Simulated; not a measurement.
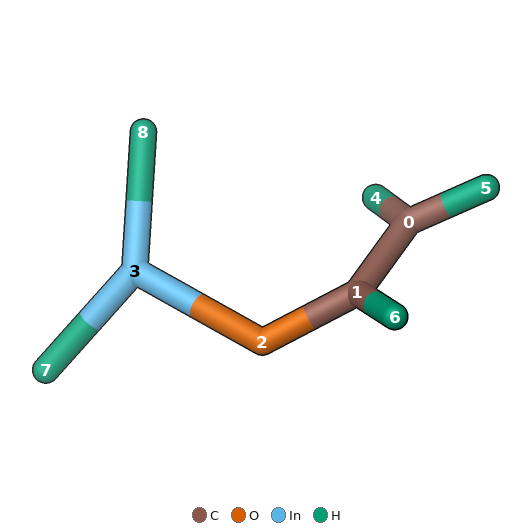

The structure as it stands in the input. Atoms are numbered from 0, in the order of the input.

Input:

```yaml
crystal:
  periodic: [false, false, false]
  atoms:
    - {symbol: C, position_ang: [0.030453, 1.324515, -0.761385]}
    - {symbol: C, position_ang: [0.987242, 0.553641, -0.242709]}
    - {symbol: O, position_ang: [0.905024, -0.740894, 0.059842]}
    - {symbol: In, position_ang: [-0.742794, -1.615884, 0.822812]}
    - {symbol: H, position_ang: [-0.955491, 0.937701, -1.001918]}
    - {symbol: H, position_ang: [0.226457, 2.367068, -0.971049]}
    - {symbol: H, position_ang: [1.974282, 0.978128, -0.046496]}
    - {symbol: H, position_ang: [-0.580238, -3.300842, 0.650432]}
    - {symbol: H, position_ang: [-1.844935, -0.503433, 1.490461]}
basis:
  gaussian: {orbitals: def2-SVP}
hamiltonian: {xc: {name: BLYP}, dispersion: d3bj}
md: {timestep: 1 fs, n_steps: 50, ensemble: nvt_langevin, temperature: 1000, initial_velocities: maxwell_boltzmann, friction: 0.01, seed: 524}
```

Command:

```sh
dft run in.yaml --threads 2 --pin off --events-out ev --progress --plain --max-ram 22528MiB --backend cpu
```

What the program printed (its end):

```
mean field -9368.38491070 eV, -344.2817953487 hartree, gradient 1.2e-5 eV, S^2 0.000000; 1 other end points of the search recorded, 0 dependent functions left out
the calculation of the forces begins
reference -9368.38525435 eV, -344.2818079777 hartree; 23, 23 occupied and 70, 70 virtual orbitals, 1065 factors
md step    50: t =    50.00 fs  T =   401.6 K  F+E_penalty+E_count = -9368.76229502 eV  E_kin = 0.467162 eV  (32 SCF iters, 3 dispersion substeps)
Total energy: -9368.76263867 eV, -344.2956765956 hartree
Atom 0 at    -0.120566     1.129082    -0.657228 Å, force    -2.046627     1.869147    -2.876843 eV/Å
Atom 1 at     0.964666     0.484891    -0.208471 Å, force     0.334381    -0.983599     0.063798 eV/Å
Atom 2 at     0.985526    -0.861153    -0.186058 Å, force     0.901844     0.128485     0.083436 eV/Å
Atom 3 at    -0.740889    -1.521698     0.801906 Å, force     0.161082     0.753641     0.805339 eV/Å
Atom 4 at    -0.832049     0.777533    -1.560470 Å, force     1.199493    -0.016861     2.258653 eV/Å
Atom 5 at    -0.211572     2.228248    -0.551895 Å, force     0.274856    -0.088385    -0.014097 eV/Å
Atom 6 at     1.822686     1.049204     0.240519 Å, force    -0.210424    -0.363256     0.063513 eV/Å
Atom 7 at    -0.726047    -3.248838     0.618470 Å, force    -0.317510     0.051707    -0.081652 eV/Å
Atom 8 at    -1.043870     0.162074     1.542420 Å, force    -0.297095    -1.350879    -0.302146 eV/Å
Dipole moment:    -0.381917    -0.125496     0.217033 e Å
```

The calculation finished and met its thresholds.

The run behind this (9 atoms in its input) took 56 s (wall time) on 2 threads of AMD EPYC 7R13. The host was shared, so the time is rough. The program was a development build.
